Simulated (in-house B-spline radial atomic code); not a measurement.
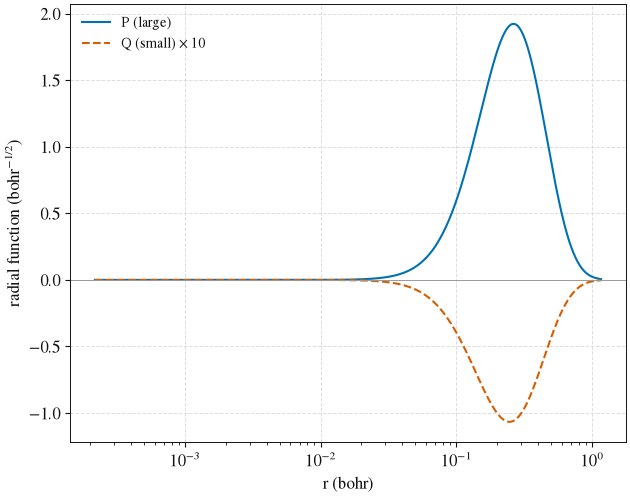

System: U⁴¹⁺ (Z = 92, 51 electrons), configuration [Kr] 4d10 4f5 (open shells shared over both j by 2j + 1). Computed with an in-house B-spline radial code: Dirac-Hartree-Fock, average of configuration, Fermi nucleus, basis-set limit.

The plot shows the large and small radial components of the 4f7/2 spinor.

### What does the plot show?

The spinor has κ = −4: the large component has l = 3 and 0 radial nodes, the small one has l = 4. The small component carries 0.29 % of the norm; ⟨r⟩ = 0.310 bohr and the eigenvalue is −1904 eV.

Cost: a run of the calculation behind this took 0.91 s of wall time on one thread (processor not recorded).
